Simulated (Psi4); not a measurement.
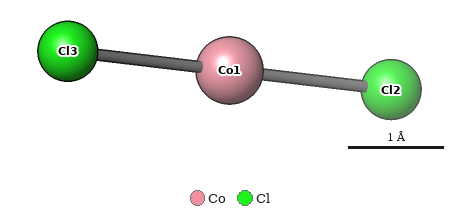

Fig. 1: The structure as given in the input (ball-and-stick view, seen at a tilt; atoms are numbered from 1 in the order of the input). Sticks mark near contacts. Bond lengths as drawn: Cl–Co 1.95 Å.

**Run report: CoCl₂, single-point calculation**

The run: single-point calculation of CoCl₂, multiplicity 2, SMILES [Cl][Co][Cl]. Method and program: r2SCAN/def2-QZVPPD, UKS (Psi4 1.11).

The run did not end well. The geometry is that of the parent species in another charge or spin state. The geometry comes from this level: GFN2-xTB.

**Input (cl2co.dat)**
```
memory 1600 mb

molecule {
  0 2
  Co     0.00032125     0.00018897     0.00043464
  Cl    -0.02828920    -0.03541347     3.67961802
  Cl     0.02794905     0.03522449    -3.68007155
  units bohr
  symmetry c1
}

set {
  basis                def2-QZVPPD
  reference            uks
  puream               true
  scf_type             df
  dft_radial_points    99
  dft_spherical_points 590
  maxiter              150
}

energy('r2scan')
```

Launch command:
```bash
psi4 -n 1 cl2co.dat cl2co.out
```

**Log**
```
Psi4 1.11 release

   => Loading Basis Set <=

    Name: DEF2-QZVPPD
    Role: ORBITAL
    Keyword: BASIS

         ---------------------------------------------------------
                                   SCF
                              UKS Reference
                        1 Threads,   1525 MiB Core
         ---------------------------------------------------------

  ==> Geometry <==

    Molecular point group: c1
    Full point group: Cs

    Geometry (in Bohr), charge = 0, multiplicity = 2:

       Center              X                  Y                   Z               Mass
    ------------   -----------------  -----------------  -----------------  -----------------
         CO          -0.000307829240     0.000358945295    -0.000000000000    58.933194290000
         CL           0.042350536787     3.679578522741     0.000000000000    34.968852682000
         CL          -0.041831750523    -3.680183455165    -0.000000000000    34.968852682000

  Running in c1 symmetry.

  Rotational constants: A = 5697962.62040  B =      0.06356  C =      0.06356 [cm^-1]
  Rotational constants: A = 170820621956.07751  B =   1905.36940  C =   1905.36938 [MHz]
  Nuclear repulsion =  288.713282683291482

  Charge       = 0
  Multiplicity = 2
  Electrons    = 61
  Nalpha       = 31
  Nbeta        = 30

  ==> Algorithm <==

  SCF Algorithm Type is DF.
  DIIS enabled.
  MOM disabled.
  Fractional occupation disabled.
  Guess Type is SAD.
  Energy threshold   = 1.00e-06
  Density threshold  = 1.00e-06
  Integral threshold = 1.00e-12

  ==> Primary Basis <==

  Basis Set: DEF2-QZVPPD
    Blend: DEF2-QZVPPD
    Number of shells: 78
    Number of basis functions: 258
    Number of Cartesian functions: 321
    Spherical Harmonics?: true
    Max angular momentum: 4

  ==> DFT Potential <==

   => LibXC <=

    Version 7.1.2

   => Composite Functional: R2SCAN <=

    r2SCAN Meta-GGA XC Functional  (0.1021/acs.jpclett.0c02405)

    Deriv               =              1
    GGA                 =           TRUE
    Meta                =           TRUE

    Exchange Hybrid     =          FALSE
    MP2 Hybrid          =          FALSE

   => Exchange Functionals <=

    1.0000   XC_MGGA_X_R2SCAN

   => Correlation Functionals <=

    1.0000   XC_MGGA_C_R2SCAN

   => LibXC Density Thresholds  <==

    XC_MGGA_C_R2SCAN:  1.00E-15
    XC_MGGA_X_R2SCAN:  1.00E-11

   => Molecular Quadrature <=

    Radial Scheme          =       TREUTLER
    Pruning Scheme         =           NONE
    Nuclear Scheme         =       TREUTLER

    Blocking Scheme        =         OCTREE
    BS radius alpha        =              1
    Pruning alpha          =              1
    Radial Points          =             99
    Spherical Points       =            590
    Total Points           =         169496
    Total Blocks           =           1432
    Max Points             =            256
    Max Functions          =            239
    Weights Tolerance      =       1.00E-15

   => Loading Basis Set <=

    Name: (DEF2-QZVPPD AUX)
    Role: JKFIT
    Keyword: DF_BASIS_SCF

  ==> Integral Setup <==

  DFHelper Memory: AOs need 0.265 GiB; user supplied 0.265 GiB.
  SCF_SUBTYPE=INCORE selected. In-core MEM_DF algorithm will be used.
  Using in-core AOs.

  ==> MemDFJK: Density-Fitted J/K Matrices <==

    J tasked:                   Yes
    K tasked:                    No
    wK tasked:                   No
    Memory [MiB]:               271
    Algorithm:                 Core
    Schwarz Cutoff:           1E-12
    Mask sparsity (%):       5.5766
    Fitting Condition:        1E-10

   => Auxiliary Basis Set <=

  Basis Set: (DEF2-QZVPPD AUX)
    Blend: DEF2-UNIVERSAL-JKFIT
    Number of shells: 134
    Number of basis functions: 520
    Number of Cartesian functions: 687
    Spherical Harmonics?: true
    Max angular momentum: 6

  Cached 33.4% of DFT collocation blocks in 0.685 [GiB].

  Minimum eigenvalue in the overlap matrix is 6.0728482220E-05.
  Reciprocal condition number of the overlap matrix is 8.7131947558E-06.
    Using symmetric orthogonalization.

  ==> Pre-Iterations <==

  SCF Guess: Superposition of Atomic Densities via on-the-fly atomic UHF (no occupation information).

   -------------------------
    Irrep   Nso     Nmo
   -------------------------
     A        258     258
   -------------------------
    Total     258     258
   -------------------------

  ==> Iterations <==

                           Total Energy        Delta E     RMS |[F,P]|

   @DF-UKS iter SAD: -2302.40273845707588   -2.30240e+03   0.00000e+00
   @DF-UKS iter   1: -2295.93370047083135    6.46904e+00   2.08549e-02 DIIS/ADIIS
   @DF-UKS iter   2: -2205.08437017598089    9.08493e+01   3.13386e-02 DIIS/ADIIS
   @DF-UKS iter   3: -2297.48815396032251   -9.24038e+01   1.61944e-02 DIIS/ADIIS
   @DF-UKS iter   4: -2301.27946945357144   -3.79132e+00   1.22247e-02 DIIS/ADIIS
   @DF-UKS iter   5: -2302.83870357066507   -1.55923e+00   3.53575e-03 DIIS/ADIIS
   @DF-UKS iter   6: -2300.67903444571357    2.15967e+00   9.36679e-03 DIIS/ADIIS
   @DF-UKS iter   7: -2302.85294697896143   -2.17391e+00   3.48551e-03 DIIS/ADIIS
   @DF-UKS iter   8: -2303.08893443869829   -2.35987e-01   2.57483e-03 DIIS/ADIIS
   @DF-UKS iter   9: -2303.10232203694159   -1.33876e-02   2.55674e-03 DIIS/ADIIS
   @DF-UKS iter  10: -2303.11422240463617   -1.19004e-02   2.39414e-03 DIIS/ADIIS
   @DF-UKS iter  11: -2303.18092068664873   -6.66983e-02   1.56279e-03 DIIS/ADIIS
   @DF-UKS iter  12: -2303.22083788920145   -3.99172e-02   5.65434e-04 DIIS/ADIIS
   @DF-UKS iter  13: -2303.21429944358943    6.53845e-03   1.28828e-03 DIIS/ADIIS
   @DF-UKS iter  14: -2303.22713066371944   -1.28312e-02   1.06483e-03 DIIS/ADIIS
   @DF-UKS iter  15: -2303.22650134832520    6.29315e-04   1.07877e-03 DIIS/ADIIS
   @DF-UKS iter  16: -2303.23318874521783   -6.68740e-03   9.06001e-04 DIIS/ADIIS
   @DF-UKS iter  17: -2303.24574444407335   -1.25557e-02   4.50777e-04 DIIS/ADIIS
   @DF-UKS iter  18: -2303.24921993554472   -3.47549e-03   1.94843e-04 DIIS/ADIIS
   @DF-UKS iter  19: -2303.24999969460396   -7.79759e-04   8.46237e-05 DIIS
   @DF-UKS iter  20: -2303.25017835825474   -1.78664e-04   6.16005e-05 DIIS
   @DF-UKS iter  21: -2303.25031848568779   -1.40127e-04   6.28662e-05 DIIS
   @DF-UKS iter  22: -2303.25040466678411   -8.61811e-05   6.64800e-05 DIIS
   @DF-UKS iter  23: -2303.24968441112605    7.20256e-04   3.99811e-05 DIIS
   @DF-UKS iter  24: -2303.24925479265630    4.29618e-04   4.02386e-05 DIIS
   @DF-UKS iter  25: -2303.24915016756950    1.04625e-04   4.19639e-05 DIIS
   @DF-UKS iter  26: -2303.24915496762833   -4.80006e-06   4.48984e-05 DIIS
   @DF-UKS iter  27: -2303.24900654943349    1.48418e-04   5.18780e-05 DIIS
   @DF-UKS iter  28: -2303.24902404530940   -1.74959e-05   5.35682e-05 DIIS
   @DF-UKS iter  29: -2303.24906283620430   -3.87909e-05   3.21012e-05 DIIS
   @DF-UKS iter  30: -2303.24905699785404    5.83835e-06   3.33975e-05 DIIS
   @DF-UKS iter  31: -2303.24910407635662   -4.70785e-05   1.44072e-05 DIIS
   @DF-UKS iter  32: -2303.24909952715552    4.54920e-06   3.16429e-05 DIIS
   @DF-UKS iter  33: -2303.24908484571188    1.46814e-05   1.51978e-05 DIIS
   @DF-UKS iter  34: -2303.24908418307314    6.62639e-07   1.14262e-05 DIIS
   @DF-UKS iter  35: -2303.24908618249492   -1.99942e-06   2.78870e-06 DIIS
```

**Outcome**

| quantity | value |
| --- | --- |
| outcome | stopped at the time limit |
| hardware | 1 thread of Intel Xeon @ 2.90GHz (Ice Lake), 16 GiB of memory available, shared host |
| wall time | 5.6 min |
| peak memory | 1.2 GiB |

**What went wrong**

The run was cut off by its time limit, so the output is incomplete.
